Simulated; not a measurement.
# C2H8BFSi: molecular dynamics, part 2 of 2

The plan is to follow the molecule's vibrations and see whether its bonds hold. The start is relaxed first. Runs: 250 steps of 0.5 fs under a Nosé-Hoover thermostat at 1000 K; 250 steps of 0.25 fs at constant energy, with velocities drawn for 300 K. SMILES of the start: CBC(F)[SiH3].

RKS PBE0-D4/6-31G.

### Step 8. Frames from the trajectory

Extended XYZ, with forces in eV/Å:

```xyz
13
time_fs=15.5 T=626 dE=0.5346
C    -1.703    0.880    0.417   -2.415    0.361   -0.460
B    -0.249    0.606    0.747    1.500   -0.402    1.524
C     0.854    0.468   -0.291    0.910    0.546   -0.774
F     0.524    0.777   -1.668   -0.702    0.674   -0.629
Si    1.153   -1.403   -0.468    1.456   -0.436    1.297
H    -1.968    1.367   -0.536    0.869    0.272   -0.025
H    -2.315   -0.037    0.277    0.431   -0.158    0.594
H    -2.240    1.464    1.187    0.249   -0.305    0.056
H     0.209    0.301    1.915   -0.878    0.492   -1.336
H     1.856    0.937   -0.150   -0.619   -0.298    0.443
H     2.070   -1.621   -1.630   -0.361   -0.149   -0.183
H    -0.046   -2.230   -0.262   -0.517   -0.270   -0.427
H     1.981   -1.657    0.774    0.078   -0.327   -0.080
13
time_fs=31.0 T=539 dE=0.6604
C    -1.776    0.816    0.432    2.727   -0.274    0.350
B    -0.204    0.607    0.764   -1.004    0.256    0.804
C     0.922    0.519   -0.318   -1.438   -0.564   -0.056
F     0.553    0.799   -1.752    0.285    0.368    1.710
Si    1.131   -1.396   -0.405    0.339   -0.666   -0.876
H    -1.749    1.537   -0.386   -0.881   -0.125   -0.251
H    -2.038   -0.206    0.125   -0.639    0.254   -0.316
H    -2.325    1.123    1.319   -0.274    0.060   -0.167
H     0.080    0.386    1.988    0.188    0.157   -1.477
H     1.832    0.982    0.022    0.716    0.502   -0.542
H     1.484   -1.748   -1.822    0.615    0.186    0.064
H    -0.192   -2.057   -0.478   -0.518   -0.120    0.690
H     2.090   -1.968    0.596   -0.116   -0.033    0.066
13
time_fs=47.0 T=541 dE=0.6621
C    -1.724    0.743    0.418   -0.781   -0.046    0.203
B    -0.201    0.674    0.698   -0.161   -0.079   -1.111
C     0.883    0.583   -0.361    1.933   -0.065   -0.034
F     0.572    0.861   -1.709   -0.950    0.088   -1.253
Si    1.116   -1.458   -0.381    0.450    0.793   -0.117
H    -2.010    1.600   -0.225    0.131   -0.276    0.283
H    -2.083   -0.156   -0.106    0.329    0.012   -0.335
H    -2.338    0.720    1.330    0.152    0.473   -0.009
H     0.316    0.493    1.708    0.206   -0.069    1.645
H     1.858    1.105   -0.256   -0.403   -0.454    0.775
H     1.584   -1.648   -1.815   -0.509   -0.202    0.311
H    -0.231   -1.790    0.117   -0.675   -0.648   -0.455
H     1.980   -2.312    0.513    0.278    0.471    0.097
13
time_fs=62.5 T=573 dE=0.6239
C    -1.698    0.672    0.411   -1.803    0.485   -1.266
B    -0.181    0.711    0.660    0.240    0.050   -1.611
C     0.994    0.543   -0.362   -2.409   -0.496   -0.507
F     0.537    0.938   -1.728    0.740   -0.344    0.900
Si    1.080   -1.477   -0.348    0.919    0.691   -1.101
H    -2.092    1.631   -0.029    0.655   -0.230    0.291
H    -2.051   -0.027   -0.395    0.411    0.132    0.755
H    -2.315    0.557    1.323    0.394   -0.320   -0.323
H     0.141    0.790    1.735    0.856   -0.014    2.165
H     1.937    1.004   -0.089    0.303    0.028   -0.376
H     1.239   -1.944   -1.801    0.515    0.326    0.459
H    -0.174   -2.203   -0.115   -0.648   -0.013    0.750
H     2.210   -1.806    0.597   -0.176   -0.296   -0.137
13
time_fs=78.0 T=536 dE=0.6854
C    -1.715    0.654    0.331    3.414    0.272    1.424
B    -0.109    0.745    0.717   -1.137   -0.370   -0.329
C     0.889    0.461   -0.437    1.736    0.379    1.425
F     0.541    0.984   -1.696   -0.612   -0.069   -0.908
Si    1.059   -1.467   -0.342    1.226   -0.460   -0.458
H    -1.995    1.688    0.267   -0.794    0.697   -0.448
H    -1.792    0.089   -0.578   -0.658   -0.084   -0.552
H    -2.160    0.219    1.207   -0.828   -0.395    0.155
H     0.287    0.828    1.878   -0.197   -0.110   -0.653
H     1.978    0.693   -0.275   -0.869    0.413   -0.038
H     1.562   -1.995   -1.694   -0.612    0.111    0.412
H    -0.063   -2.135    0.332   -0.606   -0.417   -0.115
H     2.246   -1.690    0.562   -0.063    0.034    0.085
13
time_fs=94.0 T=607 dE=0.5937
C    -1.591    0.698    0.333   -3.800   -0.009   -1.718
B    -0.159    0.705    0.681    2.371   -0.200    2.714
C     0.895    0.476   -0.383   -0.144    0.665   -1.539
F     0.492    0.996   -1.722   -0.236   -0.862    0.471
Si    1.080   -1.490   -0.322    0.530    0.023   -0.639
H    -2.143    1.667    0.467    0.556   -0.582    0.189
H    -1.738    0.455   -0.752    0.275    0.416    0.494
H    -2.230   -0.070    0.818    0.443    0.401    0.439
H     0.339    0.699    1.883   -0.851    0.006   -1.491
H     1.811    1.013   -0.255    1.059   -0.141    0.478
H     1.297   -2.107   -1.732    0.009    0.446    0.809
H    -0.157   -2.105    0.251   -0.119    0.004    0.041
H     2.218   -1.728    0.647   -0.093   -0.169   -0.247
13
time_fs=109.5 T=677 dE=0.5065
C    -1.679    0.756    0.266    0.535   -0.463    1.132
B    -0.115    0.638    0.717   -0.518    0.398   -0.885
C     0.990    0.599   -0.417   -0.573   -1.514    1.383
F     0.436    0.930   -1.703    0.708    0.007    0.186
Si    1.106   -1.493   -0.303    0.263    0.447   -1.453
H    -2.126    1.589    0.823    0.004    0.128    0.237
H    -1.950    0.926   -0.774    0.556   -0.154   -0.270
H    -2.236   -0.141    0.629    0.279    0.366   -0.167
H     0.151    0.499    1.924    0.023    0.014   -1.000
H     2.055    0.883   -0.272   -0.773    0.395   -0.391
H     1.220   -2.038   -1.765    0.105    0.454    0.869
H    -0.210   -1.985    0.141   -0.373   -0.274    0.404
H     2.255   -2.007    0.541   -0.237    0.198   -0.045
13
time_fs=125.0 T=511 dE=0.7587
C    -1.676    0.828    0.302    1.685    0.029    0.399
B    -0.162    0.615    0.608   -0.636   -0.165    0.704
C     0.964    0.529   -0.367   -0.479    0.021   -0.969
F     0.433    0.844   -1.676    0.277    0.049   -0.951
Si    1.114   -1.447   -0.319    1.630    0.313   -0.899
H    -2.057    1.403    1.161   -0.398    0.057   -0.552
H    -1.589    1.347   -0.660   -1.378   -0.191    0.001
H    -2.122   -0.183    0.329   -0.331    0.522   -0.497
H     0.196    0.318    1.647    0.402   -0.189    2.013
H     1.854    1.126   -0.236    0.574   -0.202    0.271
H     1.448   -1.738   -1.802   -0.487   -0.203    0.802
H    -0.103   -1.941    0.319   -0.899   -0.397   -0.167
H     2.183   -2.058    0.567    0.039    0.355   -0.156
```

Reading of run 1. Against a set 1000 K the second half averages 504 K with a spread of 82 K; 57 meV/atom has gone into potential energy, and a thermostat that acts over some 300 fs has not made it up in 125 fs. The conserved energy strays from its start by at most 0.41 meV/atom, 0.7 % of the mean kinetic energy, which is good for a step of 0.5 fs. No bond forms or breaks.

### Step 9. Run 2

250 steps of 0.25 fs at constant energy, with velocities drawn for 300 K, starting from the last frame of an earlier run, with new velocities. H is given a mass of 10 u.

File input.yaml:

```yaml
crystal:
  periodic: [false, false, false]
  atoms:
    - { symbol: C, position_ang: [-1.676286, 0.827524, 0.302431] }
    - { symbol: B, position_ang: [-0.162432, 0.614852, 0.608179] }
    - { symbol: C, position_ang: [0.964176, 0.529529, -0.36745] }
    - { symbol: F, position_ang: [0.432841, 0.844204, -1.676137] }
    - { symbol: Si, position_ang: [1.113678, -1.446682, -0.318662] }
    - { symbol: H, position_ang: [-2.056919, 1.40284, 1.160776] }
    - { symbol: H, position_ang: [-1.589463, 1.34668, -0.659708] }
    - { symbol: H, position_ang: [-2.122383, -0.18349, 0.32933] }
    - { symbol: H, position_ang: [0.19614, 0.317644, 1.647524] }
    - { symbol: H, position_ang: [1.854349, 1.126195, -0.23602] }
    - { symbol: H, position_ang: [1.447618, -1.738099, -1.802244] }
    - { symbol: H, position_ang: [-0.10268, -1.941118, 0.318565] }
    - { symbol: H, position_ang: [2.183222, -2.057477, 0.56743] }
basis:
  gaussian: { orbitals: "6-31G" }
hamiltonian:
  xc: pbe0
  dispersion: d4
md:
  timestep: 0.25
  n_steps: 250
  ensemble: nve
  temperature: 300.0
  initial_velocities: maxwell_boltzmann
  seed: 241775
  masses: [{ species: H, mass: 10.0 }]
scf:
  lower_state_search: "off"
```

Launch:

```
$ dft run input.yaml --threads 1 --pin off --max-ram 2048MiB --backend cpu --events-out ev --progress --plain --runs-dir out
```

Standard output, shortened:

```text
Warning: RAYON_NUM_THREADS=1 ignored (pool sized by the plan → 1); use --threads N
[...]
Functional definition: PBE0
[...]
924 factors; integrals over basis functions are off by at most 1.6e-4 eV
[...]
mean field -13461.70782192 eV, -494.7086377824 hartree, gradient 5.9e-6 eV, S^2 0.000000; 0 other end points of the search recorded, 0 dependent functions left out
[...]
reference -13461.70784576 eV, -494.7086386582 hartree; 24, 24 occupied and 41, 41 virtual orbitals, 924 factors
md step     0: t =     0.00 fs  T =   300.0 K  F+E_penalty+E_count = -13461.92677310 eV  E_kin = 0.426558 eV  conserved = -13461.50021511 eV  (14 SCF iters)
[...]
md step    18: t =     4.50 fs  T =   233.1 K  F+E_penalty+E_count = -13461.83158995 eV  E_kin = 0.331454 eV  conserved = -13461.50013628 eV  (13 SCF iters)
[...]
md step    36: t =     9.00 fs  T =   325.2 K  F+E_penalty+E_count = -13461.96262620 eV  E_kin = 0.462456 eV  conserved = -13461.50017063 eV  (13 SCF iters)
[...]
md step    54: t =    13.50 fs  T =   490.2 K  F+E_penalty+E_count = -13462.19728096 eV  E_kin = 0.697033 eV  conserved = -13461.50024755 eV  (13 SCF iters)
[...]
md step    71: t =    17.75 fs  T =   490.1 K  F+E_penalty+E_count = -13462.19706689 eV  E_kin = 0.696843 eV  conserved = -13461.50022394 eV  (13 SCF iters)
md step    72: t =    18.00 fs  T =   484.7 K  F+E_penalty+E_count = -13462.18939905 eV  E_kin = 0.689181 eV  conserved = -13461.50021833 eV  (13 SCF iters)
```

### Step 10. The output, continued: dynamics from the last frame of an earlier run

The log, continued, shortened:

```text
md step    73: t =    18.25 fs  T =   479.0 K  F+E_penalty+E_count = -13462.18128745 eV  E_kin = 0.681075 eV  conserved = -13461.50021263 eV  (13 SCF iters)
[...]
md step    97: t =    24.25 fs  T =   381.2 K  F+E_penalty+E_count = -13462.04211791 eV  E_kin = 0.541950 eV  conserved = -13461.50016787 eV  (14 SCF iters)
[...]
md step   121: t =    30.25 fs  T =   364.0 K  F+E_penalty+E_count = -13462.01773333 eV  E_kin = 0.517534 eV  conserved = -13461.50019903 eV  (13 SCF iters)
[...]
md step   145: t =    36.25 fs  T =   360.6 K  F+E_penalty+E_count = -13462.01281776 eV  E_kin = 0.512671 eV  conserved = -13461.50014680 eV  (13 SCF iters)
[...]
md step   169: t =    42.25 fs  T =   521.7 K  F+E_penalty+E_count = -13462.24199863 eV  E_kin = 0.741770 eV  conserved = -13461.50022890 eV  (13 SCF iters)
md step   170: t =    42.50 fs  T =   525.3 K  F+E_penalty+E_count = -13462.24716128 eV  E_kin = 0.746933 eV  conserved = -13461.50022797 eV  (13 SCF iters)
md step   171: t =    42.75 fs  T =   528.5 K  F+E_penalty+E_count = -13462.25173008 eV  E_kin = 0.751503 eV  conserved = -13461.50022679 eV  (13 SCF iters)
```

### Step 11. The log goes on: dynamics from the last frame of an earlier run

The log, continued, shortened:

```text
md step   172: t =    43.00 fs  T =   531.3 K  F+E_penalty+E_count = -13462.25572315 eV  E_kin = 0.755498 eV  conserved = -13461.50022527 eV  (13 SCF iters)
[...]
md step   191: t =    47.75 fs  T =   537.4 K  F+E_penalty+E_count = -13462.26424994 eV  E_kin = 0.764054 eV  conserved = -13461.50019580 eV  (13 SCF iters)
[...]
md step   210: t =    52.50 fs  T =   501.6 K  F+E_penalty+E_count = -13462.21334630 eV  E_kin = 0.713136 eV  conserved = -13461.50021052 eV  (13 SCF iters)
[...]
md step   229: t =    57.25 fs  T =   400.8 K  F+E_penalty+E_count = -13462.07009703 eV  E_kin = 0.569920 eV  conserved = -13461.50017708 eV  (13 SCF iters)
[...]
md step   248: t =    62.00 fs  T =   345.0 K  F+E_penalty+E_count = -13461.99068631 eV  E_kin = 0.490533 eV  conserved = -13461.50015318 eV  (13 SCF iters)
[...]
Atom 5 at    -2.355995     1.443034     1.107790 Å, force     1.232072    -0.679195    -1.286586 eV/Å
Atom 6 at    -1.711422     1.323798    -0.675147 Å, force    -0.974534    -0.224903     0.138020 eV/Å
Atom 7 at    -2.122068    -0.189816     0.349743 Å, force     0.246956     1.244954    -0.422329 eV/Å
Atom 8 at     0.155243     0.618571     1.784872 Å, force    -0.164325    -0.174181     0.469201 eV/Å
Atom 9 at     1.996120     0.912902    -0.086069 Å, force    -0.208911     0.172671     0.489243 eV/Å
Atom 10 at     1.115250    -2.063967    -1.749594 Å, force     0.213910     0.405519    -0.382771 eV/Å
Atom 11 at    -0.162778    -2.168457     0.183723 Å, force     1.180537     0.547464     0.044101 eV/Å
Atom 12 at     2.480750    -1.783333     0.254417 Å, force    -0.308960    -0.287124     0.185139 eV/Å
Dipole moment:     0.095803    -0.140229     0.225886 e Å
Checks for a lower state left out: stability, starts, cluster_reference, orbital_swaps, neighbouring_geometries, increment
```

Wall time 9.2 min (1 thread of Arm Neoverse V2, shared host); peak memory 0.13 GiB.

### Step 12. What the atoms did

The trajectory, every 13 steps (energies from step 0):

| time (fs) | T (K) | potential energy change (meV/atom) | total energy change (meV/atom) |
| --- | --- | --- | --- |
| 0.0 | 300 | 0.0 | 0.00 |
| 3.2 | 244 | 6.1 | 0.00 |
| 6.5 | 249 | 5.5 | 0.01 |
| 9.8 | 355 | -6.0 | 0.00 |
| 13.0 | 477 | -19.4 | 0.00 |
| 16.2 | 513 | -23.3 | 0.00 |
| 19.5 | 448 | -16.2 | 0.00 |
| 22.8 | 388 | -9.6 | 0.00 |
| 26.0 | 383 | -9.1 | 0.00 |
| 29.2 | 375 | -8.2 | 0.00 |
| 32.5 | 338 | -4.2 | 0.00 |
| 35.8 | 351 | -5.5 | 0.01 |
| 39.0 | 440 | -15.3 | 0.00 |
| 42.2 | 522 | -24.2 | 0.00 |
| 45.5 | 542 | -26.5 | 0.00 |
| 48.8 | 533 | -25.5 | 0.00 |
| 52.0 | 508 | -22.8 | 0.00 |
| 55.2 | 449 | -16.3 | 0.00 |
| 58.5 | 374 | -8.0 | 0.00 |
| 61.8 | 344 | -4.8 | 0.00 |
| 62.5 | 348 | -5.2 | 0.00 |

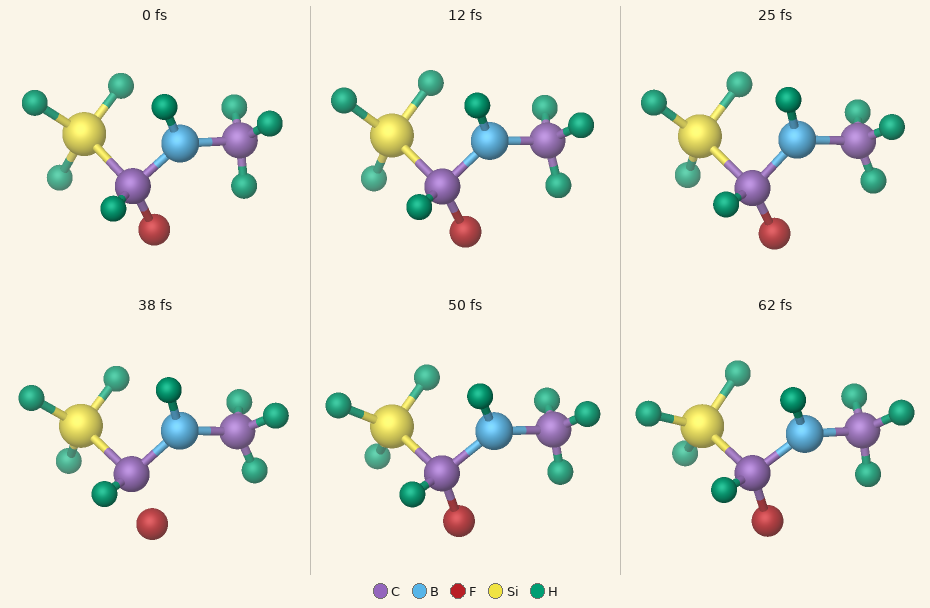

Six frames of the run, seen from a chosen angle. Sticks join atoms within a bonding distance in each frame.

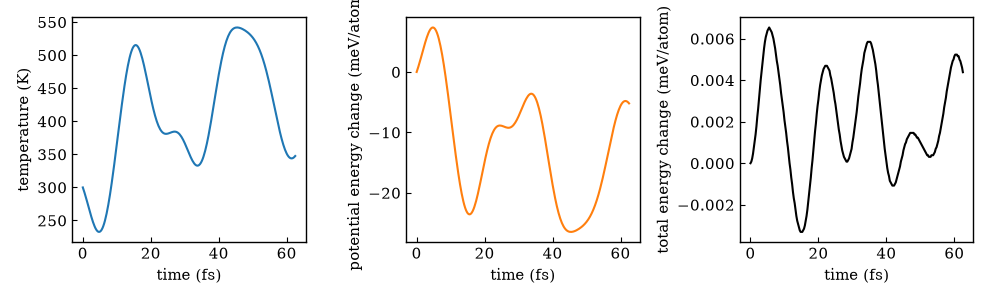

Time series of the run, each on its own scale.

### Step 13. Frames from the trajectory

Extended XYZ, with forces in eV/Å:

```xyz
13
time_fs=7.8 T=281 dE=0.0266
C    -1.632    0.809    0.315   -1.208    0.806   -0.980
B    -0.173    0.579    0.593    0.339    0.150    2.231
C     0.955    0.516   -0.343    0.999    0.660   -2.418
F     0.422    0.878   -1.692    0.699   -0.341    0.124
Si    1.144   -1.449   -0.333    0.638   -0.197   -0.183
H    -2.076    1.425    1.148    0.171   -0.616   -0.874
H    -1.638    1.373   -0.685   -0.888   -1.069    1.254
H    -2.136   -0.209    0.315    0.116    1.263   -0.356
H     0.175    0.365    1.682    0.282   -0.218    1.262
H     1.903    1.087   -0.233   -0.576   -0.550    0.237
H     1.395   -1.711   -1.836   -0.325   -0.291    0.855
H    -0.094   -1.947    0.376   -0.197   -0.132   -0.619
H     2.186   -2.090    0.603   -0.050    0.535   -0.534
13
time_fs=15.5 T=515 dE=-0.3062
C    -1.629    0.820    0.292   -0.533   -0.344    0.514
B    -0.166    0.553    0.673    1.282    0.800   -0.835
C     0.977    0.527   -0.414   -1.045   -0.403    0.997
F     0.432    0.903   -1.708    0.617   -0.241    0.126
Si    1.187   -1.454   -0.351   -0.695    0.015    0.625
H    -2.090    1.418    1.090   -0.179   -0.153   -0.061
H    -1.737    1.347   -0.652   -0.099   -0.212   -0.285
H    -2.147   -0.169    0.280   -0.056    0.617   -0.175
H     0.172    0.399    1.791    0.209   -0.285    0.559
H     1.929    1.022   -0.218   -0.064    0.152   -0.151
H     1.323   -1.703   -1.824   -0.068   -0.572    0.156
H    -0.098   -1.961    0.399    0.450    0.166   -0.926
H     2.187   -2.092    0.610    0.180    0.460   -0.543
13
time_fs=23.5 T=383 dE=-0.1181
C    -1.643    0.821    0.289    1.913   -0.091    0.657
B    -0.102    0.568    0.724   -0.879    0.772   -0.951
C     0.963    0.523   -0.445    0.193   -0.430    2.209
F     0.460    0.921   -1.720    0.278   -0.195    0.097
Si    1.216   -1.459   -0.358   -1.588    0.283    0.718
H    -2.118    1.405    1.032   -0.729    0.656    1.243
H    -1.847    1.308   -0.635    0.511    0.472   -1.138
H    -2.165   -0.100    0.235   -0.702   -1.407    0.148
H     0.180    0.418    1.931    0.078   -0.036   -1.125
H     1.947    0.960   -0.212   -0.253    0.246   -0.444
H     1.246   -1.728   -1.802    0.136   -0.652   -0.402
H    -0.078   -1.967    0.369    0.470    0.129   -0.760
H     2.200   -2.067    0.586    0.571    0.254   -0.253
13
time_fs=31.2 T=352 dE=-0.0735
C    -1.594    0.818    0.313   -1.833    0.794   -0.792
B    -0.079    0.622    0.732   -1.234   -0.008    0.988
C     0.955    0.500   -0.384    0.857    0.187   -0.345
F     0.498    0.931   -1.725    0.308   -0.581    1.149
Si    1.214   -1.458   -0.351   -1.148    0.254   -0.160
H    -2.177    1.420    1.034    0.348   -0.232    0.301
H    -1.920    1.290   -0.671    1.508   -0.169    0.698
H    -2.211   -0.095    0.200    0.595   -0.390    0.606
H     0.193    0.435    2.005   -0.090    0.269   -2.100
H     1.952    0.915   -0.228    0.044    0.352   -0.045
H     1.178   -1.788   -1.800    0.297   -0.362   -0.109
H    -0.034   -1.967    0.297   -0.283   -0.252   -0.097
H     2.245   -2.028    0.546    0.630    0.138   -0.095
13
time_fs=39.0 T=440 dE=-0.1988
C    -1.617    0.846    0.309   -2.183   -0.198    0.194
B    -0.114    0.676    0.774   -0.242   -0.457   -0.516
C     0.978    0.484   -0.329   -0.650    0.388   -0.803
F     0.544    0.924   -1.699    0.080   -0.569    1.176
Si    1.191   -1.453   -0.347    0.438    0.098   -0.917
H    -2.222    1.426    1.057    0.509   -0.398   -0.308
H    -1.913    1.268   -0.678    1.216    0.278    0.312
H    -2.229   -0.117    0.198    1.146    0.494    0.720
H     0.200    0.466    1.967   -0.241    0.299   -1.039
H     1.962    0.892   -0.247    0.735    0.574    0.463
H     1.127   -1.869   -1.803    0.406    0.003    0.298
H    -0.008   -1.981    0.221   -1.289   -0.698    0.698
H     2.323   -1.980    0.500    0.077    0.185   -0.279
13
time_fs=47.0 T=540 dE=-0.3407
C    -1.726    0.865    0.315    2.175   -0.669    0.610
B    -0.171    0.709    0.784   -0.269   -0.381   -2.360
C     0.980    0.488   -0.307   -0.058    0.605    0.125
F     0.593    0.901   -1.638   -0.528    0.028   -0.421
Si    1.173   -1.446   -0.360    0.511   -0.491   -0.326
H    -2.247    1.415    1.069   -0.720    0.558    0.419
H    -1.836    1.264   -0.672    0.099    0.729   -0.604
H    -2.187   -0.118    0.237   -0.055   -0.494    0.338
H     0.196    0.514    1.873   -0.019    0.033    0.973
H     2.006    0.897   -0.238   -0.442    0.026    0.772
H     1.099   -1.953   -1.791    0.432    0.271    0.241
H    -0.051   -2.035    0.180   -0.599   -0.391    0.630
H     2.408   -1.919    0.435   -0.527    0.175   -0.397
13
time_fs=54.8 T=461 dE=-0.2282
C    -1.750    0.861    0.341    1.513    0.739   -0.947
B    -0.231    0.720    0.694    1.437   -0.407    1.142
C     0.977    0.517   -0.283    0.367   -0.235    0.167
F     0.625    0.879   -1.593   -0.670    0.666   -2.241
Si    1.165   -1.448   -0.380   -0.441   -0.768    0.691
H    -2.301    1.428    1.097   -0.055    0.043   -0.283
H    -1.755    1.295   -0.688   -0.703   -0.117    0.683
H    -2.145   -0.144    0.295   -0.439   -0.517   -0.064
H     0.186    0.565    1.821   -0.420    0.074    0.150
H     2.027    0.907   -0.186   -1.023   -0.112    0.865
H     1.097   -2.019   -1.767    0.363    0.385   -0.138
H    -0.125   -2.108    0.175    0.702    0.268    0.190
H     2.461   -1.850    0.350   -0.631   -0.018   -0.216
13
time_fs=62.5 T=348 dE=-0.0676
C    -1.710    0.880    0.334   -1.007   -0.307    0.290
B    -0.222    0.712    0.653    1.231    0.185    2.224
C     0.986    0.534   -0.259   -0.490   -1.036   -1.223
F     0.640    0.876   -1.609   -0.064    0.551   -1.316
Si    1.149   -1.466   -0.386   -0.886   -0.400    0.790
H    -2.356    1.443    1.108    1.232   -0.679   -1.287
H    -1.711    1.324   -0.675   -0.975   -0.225    0.138
H    -2.122   -0.190    0.350    0.247    1.245   -0.422
H     0.155    0.619    1.785   -0.164   -0.174    0.469
H     1.996    0.913   -0.086   -0.209    0.173    0.489
H     1.115   -2.064   -1.750    0.214    0.406   -0.383
H    -0.163   -2.168    0.184    1.181    0.547    0.044
H     2.481   -1.783    0.254   -0.309   -0.287    0.185
```

On run 2: The temperature starts at 300 K and averages 443 K in the second half, where it ranges from 333 to 542 K; the start was no minimum (force components up to 2.0 eV/Å), and the potential energy that it sheds (16 meV/atom) turns into motion, which in so few atoms is no thermal temperature. The total energy strays from its start by at most 0.01 meV/atom, under 0.1 % of the mean kinetic energy, which is good for a step of 0.25 fs. The bonding pattern survives the run.

### Step 14. Outcome

The summary covers parts 1 to 2.

| quantity | value |
| --- | --- |
| relaxation of the start | 29 moves, 0.605 eV lower |
| run 1: length | 250 steps of 0.5 fs |
| run 1: temperature, first and last step | 1000 and 511 K |
| run 1: temperature, second half | mean 504 K, from 319 to 679 K |
| run 1: potential energy, second half | +57 meV/atom from this run's first step |
| run 1: largest change of the conserved energy | 0.41 meV/atom |
| run 1: bonds formed or broken | 0 |
| run 2: length | 250 steps of 0.25 fs |
| run 2: temperature, first and last step | 300 and 348 K |
| run 2: temperature, second half | mean 443 K, from 333 to 542 K |
| run 2: potential energy, second half | -16 meV/atom from this run's first step |
| run 2: largest change of the total energy | 0.01 meV/atom |
| run 2: bonds formed or broken | 0 |

In words: Mean temperatures of the second halves: 504 K, 443 K. No bond formed or broke in any run. 62 fs on 13 atoms is far too short and small for converged averages. The basis is very small, so the numbers are rough.
